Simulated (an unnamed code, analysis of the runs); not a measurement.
# Scatterers in a linear Au chain, part 3 of 5

Wanted: T(E), conductance and thermopower of the chain with each of a few defects.

unnamed code; DFT RPBE, plane waves, PAW; relaxation of a chain's period (the session's first sound run).

So far, conductance of the lead as this run defines it (G₀): step 3 (the perfect wire) 1.19.

## Step 5: Transmission between the leads, 13 atoms, spin collinear, defect one Au replaced by Cr

This step: DFT RPBE, plane waves, PAW; transmission of a junction in a chain (unnamed code).

The cell is now read as a scatterer between two semi-infinite leads, named by two sites one period apart. The scattering states in its self-consistent potential are matched to the leads' states at each energy. One point across is taken, as for a wire in vacuum.

input.yaml

```yaml
crystal:
  lattice:
    - [7.5, 0.0, 0.0]
    - [0.0, 7.5, 0.0]
    - [0.0, 0.0, 34.1231156374]
  atoms:
    - { symbol: Au, position: [0.5, 0.5, 1.0e-10] }
    - { symbol: Au, position: [0.5, 0.5, 0.0768013461] }
    - { symbol: Au, position: [0.5, 0.5, 0.1536026916] }
    - { symbol: Au, position: [0.5, 0.5, 0.2304040371] }
    - { symbol: Au, position: [0.5, 0.5, 0.3077087741] }
    - { symbol: Au, position: [0.5, 0.5, 0.3866146082] }
    - { symbol: Cr, position: [0.5, 0.5, 0.4607597414], spin: 3.72 }
    - { symbol: Au, position: [0.5, 0.5, 0.5348874537] }
    - { symbol: Au, position: [0.5, 0.5, 0.613833988] }
    - { symbol: Au, position: [0.5, 0.5, 0.691057339] }
    - { symbol: Au, position: [0.5, 0.5, 0.7695959626] }
    - { symbol: Au, position: [0.5, 0.5, 0.8463973081] }
    - { symbol: Au, position: [0.5, 0.5, 0.9231986541] }
magnetization:
  spin_polarized: true
kpoints:
  mp_grid: { grid: [1, 1, 4] }
scf:
  occupations: { method: fermi_dirac, width: 0.05 }
hamiltonian:
  xc: rpbe
output:
  transmission:
    e_range: [-2, 2]
    de: 0.035
    kmesh: [1, 1]
    reduced_basis: true
    leads: [[12, 0]]
  dos: { projected: true, e_range: [-4, 3] }
  write_potential: true
  write_density: true
  volumetric_format: npy
  elf: true
```

The run is started by

```
dft run input.yaml --threads 4 --pin off --max-ram 8192MiB --backend cpu --events-out ev --progress --plain --runs-dir out
```

Numbers of over 12 decimals in the logs are rounded to 6 here.

What it wrote:

```text
[...]
Crystal: 13 atoms, lattice volume = 1919.425 Å³
Basis set: ecut = 420 eV, 37563 PW (Γ)
Bands: 148, of which v1, the nominal top of the filled ones, is band 121 counted from 1 (120 counted from 0)
Symmetry: 8 space group operations
[...]
k-points: 3 of 4 (time reversal used)
[...]
Starting moments: Σ|m| = 3.72 μB on 1 of 13 sites
[...]
SCF iter   1: F=—  HF=-161329.670746 eV  |F-HF|=—  |Δ(HF+E_count)|=         —  Δρ=1.13e-2 (↑1.13e-2 ↓8.68e-3)  dr2=2.24e1  dr2_m=1.41e-1  M=2.923 μB ∫|m|=4.215 μB  β_m=0.30  ethr=3.10e-3  ⟨swp⟩=7.2  Hψ=3591  notcnv=0
[...]
SCF iter  17: F=-161328.999776 eV  HF=-161328.999776 eV  |F-HF|=7.51e-9  |Δ(HF+E_count)|=   1.64e-8  Δρ=3.99e-7 (↑3.99e-7 ↓1.65e-7)  dr2=7.09e-9  dr2_m=8.06e-10  M=4.221 μB ∫|m|=5.036 μB  ethr=4.12e-11  ⟨swp⟩=12.8  Hψ=3870  notcnv=0
SCF 1 converged in 17 iterations: F = -161328.999776 eV  dr2 = 7.09e-9
[...]
transmission: 86 of 516 steps passed
transmission: 129 of 516 steps passed
[...]
transmission: 516 of 516 steps passed
WARN: The output density's exchange-correlation potential varies sharply where the density is thin. Do not read a vacuum level from v_tot or v_xc, or from such a field of the output density. On a cell that repeats whose density bears no net charge and no dipole along the vacuum's axis use v_es (v_loc + v_h of the components); under efield.dipole_correction with no amplitude use v_es + v_field, which holds any externa [...]
SCF converged after 17 iterations
Magnetization: 4.2205 μB (123.1103 up, 118.8897 down)
Absolute magnetization: 5.0429 μB (∫|ρ↑−ρ↓|, with the PAW one-centre terms)
[...]
Per-site moments (μB) at R_I (Å): [(-0.010787, 1.081039), (-0.018842, 1.081039), (-0.015408, 1.081039), (-0.039644, 1.081039), (-0.026473, 1.088125), (-0.035195, 1.043651), (3.721791, 1.043406), (-0.035187, 1.043406), (-0.025994, 1.086979), (-0.037209, 1.086979), (-0.011856, 1.081039), (-0.016952, 1.081039), (-0.010260, 1.081039)]
Free energy (F): -161328.999776 eV
[...]
Internal energy: -161328.835310 eV  (E = F + TS)
E sigma→0 (E₀):  -161328.917543 eV
Entropy (-TS):   -0.164466 eV (-12.651 meV/atom)
Fermi energy:    -3.224571 eV
[...]
--- Band table (eV; the first three rows and the last of 6) ---
  k-point 0 ↑: bands = [... 117 lower, -3.5500, -3.4307, -3.4250, -3.3839, -3.3839, -3.2268, -3.2268, -2.9529, ... 23 higher]
  k-point 1 ↑: bands = [... 117 lower, -3.5039, -3.4355, -3.4101, -3.3619, -3.3619, -3.2334, -3.2334, -3.1086, ... 23 higher]
  k-point 2 ↑: bands = [... 117 lower, -3.4866, -3.4116, -3.3529, -3.3417, -3.3417, -3.2483, -3.2416, -3.2416, ... 23 higher]
  k-point 2 ↓: bands = [... 117 lower, -3.3608, -3.3428, -3.1520, -2.2252, -1.8469, -0.5247, -0.4869, -0.4869, ... 23 higher]
--- Transmission ---
  basis      : 497 plane waves across, 43 finite elements along
  points     : 1, standing for a mesh of 1 x 1
[...]
crystal 0  : Au1, at the sites [12, 0], period 2.6207 Å, over 18.34 Å; its Hamiltonian steps by up to 20.4 meV
[...]
filled         : 25.9 meV over the level at which it is neutral
    channels       : 1.000000e0 up, 1.000000e0 down
[...]
junction   : crystal 0 to crystal 0, 0.61 to 32.11 Å
    transmission   : 7.565397e-1 up, 5.022401e-1 down
    error estimate : 1.337171e-4 up, 7.422629e-5 down from the reduction of the transverse basis, at the most 1.239366e-3 at -0.285000 eV
    conductance    : 8.8798e13 S/m² at 300 K (8.9273e13 on every other energy)
    error estimate : 0.5 % from the energy spacing and 0.0 % from band edges of the leads and from resonances (wavevectors taken as independent; lower de), 0.0 % from the reduction of the transverse basis, 4.7 % from the steps of its leads' Hamiltonians or their offsets (lay more layers), 4.4 % from the distance to neutral
    resistance     : 5.1148e-3 Ω µm² beyond half of each lead's own
```

It took 4.2 min on 4 threads of Intel Xeon Platinum 8259CL at 2.50GHz (Skylake/Cascade Lake), shared host; peak memory 4.9 GiB; 15 min of CPU time.

This step gave:

* energy at zero smearing: -161328.9175 eV
* total moment: 4.221 μB
* absolute moment: 5.043 μB
* transmission at the energy nearest the Fermi level, spin up: 0.7565
* transmission at the energy nearest the Fermi level, spin down: 0.5022
* channels at the energy nearest the Fermi level, spin up: 1
* channels at the energy nearest the Fermi level, spin down: 1
* step of the lead's Hamiltonian: 20.4 meV
* conductance of the junction: 0.6447 G₀

Transmission against energy, zero at the Fermi level:

| energy (eV) | spin up | spin down |
| --- | --- | --- |
| -2.0000 | 0.937 | 0.229 |
| -1.7550 | 0.918 | 0.176 |
| -1.5100 | 0.625 | 0.0968 |
| -1.3000 | 0.405 | 0.0385 |
| -1.2650 | 0.364 | 0.0296 |
| -1.0550 | 0.867 | 1.00 |
| -0.9850 | 0.418 | 0.0985 |
| -0.7400 | 0.786 | 0.230 |
| -0.4950 | 1.26 | 0.486 |
| -0.2500 | 1.33 | 0.618 |
| -0.1100 | 1.11 | 0.541 |
| -0.0050 | 0.757 | 0.502 |
| 0.2400 | 0.703 | 0.472 |
| 0.4850 | 0.715 | 0.482 |
| 0.7650 | 0.759 | 0.511 |
| 1.0100 | 0.795 | 0.540 |
| 1.2550 | 0.820 | 0.567 |
| 1.5000 | 0.833 | 0.590 |
| 1.7450 | 0.837 | 0.611 |

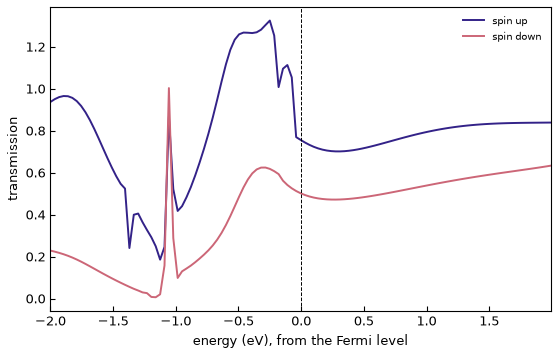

Transmission, plotted against energy.

Table of open channels of the lead by energy, zero at the Fermi level:

| energy (eV) | spin up | spin down |
| --- | --- | --- |
| -2.0000 | 3 | 3 |
| -1.7550 | 3 | 3 |
| -1.5100 | 3 | 3 |
| -1.2650 | 5 | 5 |
| -0.9850 | 5 | 5 |
| -0.7400 | 4 | 4 |
| -0.4950 | 4 | 4 |
| -0.2500 | 4 | 4 |
| -0.0050 | 1 | 1 |
| 0.2400 | 1 | 1 |
| 0.4850 | 1 | 1 |
| 0.7650 | 1 | 1 |
| 1.0100 | 1 | 1 |
| 1.2550 | 1 | 1 |
| 1.5000 | 1 | 1 |
| 1.7450 | 1 | 1 |

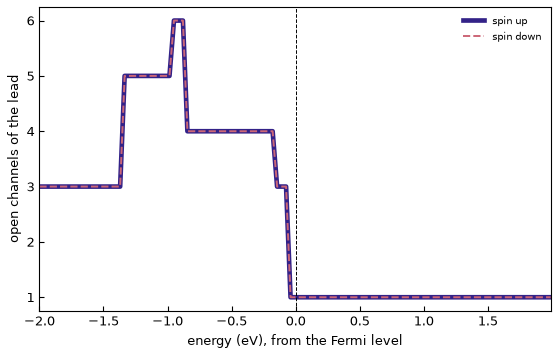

Open channels of the lead against energy.

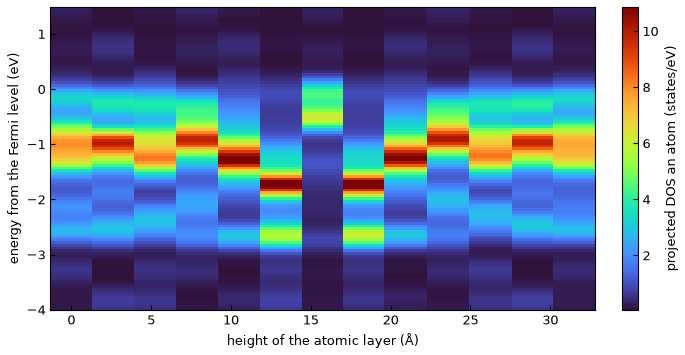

Projected DOS an atom over height of the atomic layer and energy from the Fermi level. Layers: Au Au Au Au Au Au Cr Au Au Au Au Au Au (hydrogen named only where alone); broadened by a Gaussian of 0.15 eV, since few k-points sample the long cell.

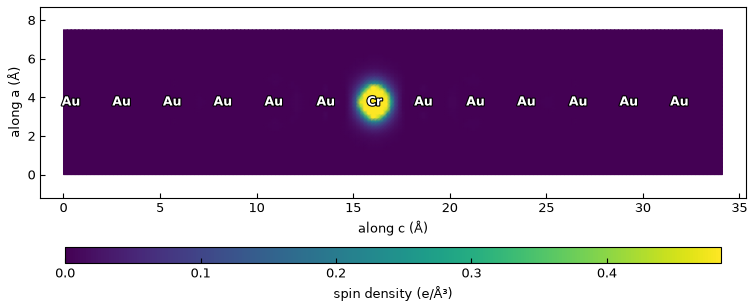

Spin density in the ca plane at fractional y = 0.500, with atoms of Au and Cr within 0.2 Å of it.

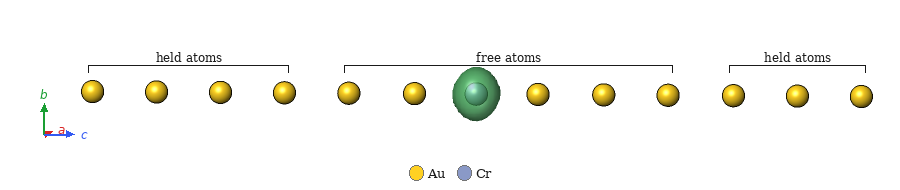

Surface of spin density = 0.16 e/Å³, which holds about 70 % of the integral of its size.

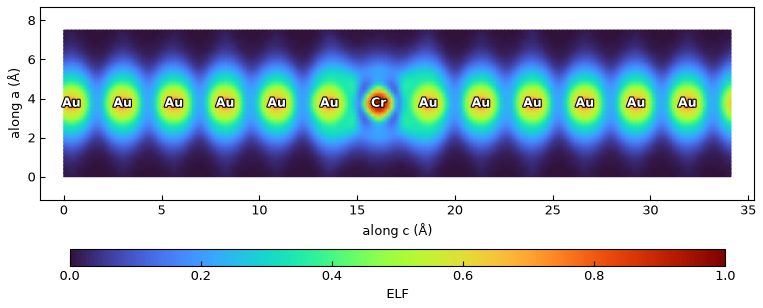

ELF in the ca plane at fractional y = 0.500, with atoms of Au and Cr within 0.2 Å of it. It is the smooth field of the valence electrons, not physical close to the nuclei.

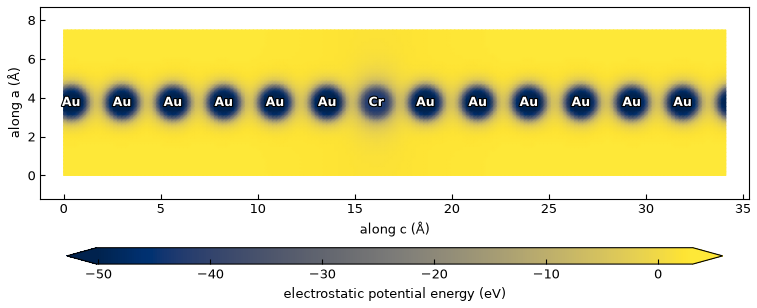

Electrostatic potential energy in the ca plane at fractional y = 0.500, with atoms of Au and Cr within 0.2 Å of it. With pseudopotentials it is smooth inside the atoms' cores, unlike the true potential.

By hand: the program gives 8.8798 × 10^13 S/m² over the cell's cross-section of 56.25 Å² = 5.625 × 10^-19 m², so one cell conducts 4.995 × 10^-5 S. Divided by G0 = 2e²/h = 7.748 × 10^-5 S this is 0.645 G0, a resistance of 20.0 kΩ.

The conductance is 0.645 G₀, with 1 spin-up and 1 spin-down channels open in the lead. The lead's Hamiltonian steps by 20.4 meV, which the program lets pass, though it counts in the error estimate.

## Step 6: Landauer integrals, 13 atoms

This step: Landauer integrals over the computed T(E), interpolated linearly between its energies (analysis of the runs above).

Conductance and thermopower are moments of T(E) over the thermal window; sliding the window along E stands for a gate that leaves T(E) rigid.

Numbers from this step:

```yaml
conductance_at_300_k_interpolated_from_t_e: 0.6436 G₀
thermopower_at_300_k: 9.722 μV/K
lorenz_number_over_l0: 1.057
spin_polarisation_of_the_transmission: 20.21 %
```

T(E) held rigid; rough near sharp steps of T(E). Table of conductance at 300 K by shift of the leads' level:

| shift of the leads' level (eV) | conductance at 300 K (G₀) |
| --- | --- |
| -1.50 | 0.354 |
| -1.25 | 0.186 |
| -1.00 | 0.396 |
| -0.75 | 0.498 |
| -0.50 | 0.859 |
| -0.25 | 0.938 |
| 0.00 | 0.644 |
| 0.25 | 0.588 |
| 0.50 | 0.601 |
| 0.75 | 0.633 |
| 1.00 | 0.666 |
| 1.25 | 0.693 |
| 1.50 | 0.711 |

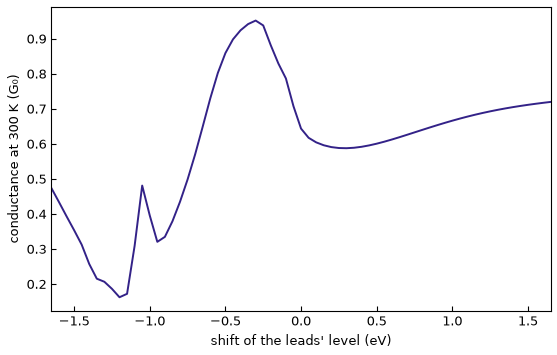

Conductance at 300 K, plotted against shift of the leads' level.

T(E) held rigid; rough near sharp steps of T(E). Table of thermopower at 300 K by shift of the leads' level:

| shift of the leads' level (eV) | thermopower at 300 K (μV/K) |
| --- | --- |
| -1.50 | 16.7 |
| -1.25 | 17.2 |
| -1.00 | 34.4 |
| -0.75 | -19.8 |
| -0.50 | -8.16 |
| -0.25 | 5.41 |
| 0.00 | 9.72 |
| 0.25 | 0.399 |
| 0.50 | -1.29 |
| 0.75 | -1.61 |
| 1.00 | -1.35 |
| 1.25 | -0.948 |
| 1.50 | -0.630 |

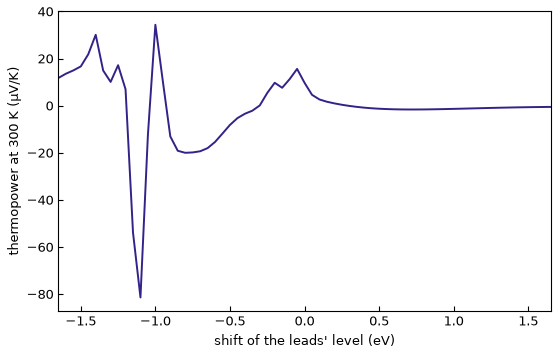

Thermopower at 300 K, plotted against shift of the leads' level.

The two levels move by half the bias each and T(E) is held rigid. Table of current from the zero-bias T(E) by bias:

| bias (V) | current from the zero-bias T(E) (μA) |
| --- | --- |
| 0.000 | 0 |
| 0.100 | 5.04 |
| 0.200 | 10.3 |
| 0.300 | 15.8 |
| 0.400 | 21.4 |
| 0.500 | 27.2 |
| 0.600 | 33.1 |
| 0.700 | 39.1 |
| 0.800 | 45.0 |
| 0.900 | 50.8 |
| 1.000 | 56.6 |
| 1.100 | 62.1 |
| 1.200 | 67.4 |
| 1.300 | 72.5 |
| 1.400 | 77.3 |
| 1.500 | 81.8 |
| 1.600 | 86.0 |
| 1.700 | 90.1 |
| 1.800 | 94.0 |
| 1.900 | 97.8 |
| 2.000 | 102 |

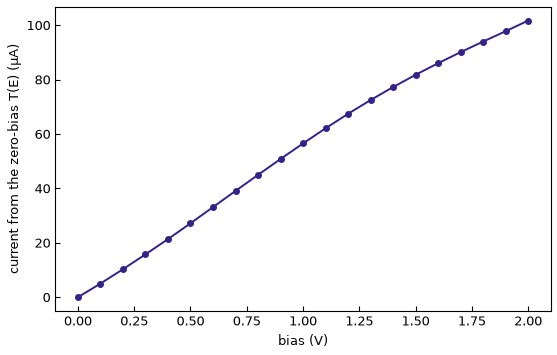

Current from the zero-bias T(E), plotted against bias.

By hand, Mott's formula: S = −(π²k²T/3e) d ln T/dE, and π²k²T/3e = 7.33 μV/K × eV at 300 K. The computed T is 1.58 at -0.075 eV and 1.22 at +0.065 eV (both spins added), so d ln T/dE ≈ -1.85 per eV and S ≈ 13.5 μV/K, against 9.72 from the integrals. The two differ since ln T is not straight over the thermal window.

The thermopower is 9.72 μV/K. The Lorenz ratio is 1.06, where the Wiedemann-Franz law gives 1. Moving the level by up to 0.1 eV either way gives 2.6 to 16 μV/K.

(Part 3 of 5 ends here.)

[Logs are printed without paths, hosts, clocks, repeated set-up lines and the standing remarks that a program may print on its own settings, such as how far it seeks lower states.]

[Hosts, paths, dates, database ids (printed as entryN), source tags and the programs' standing remarks are cut or masked in the printed files.]
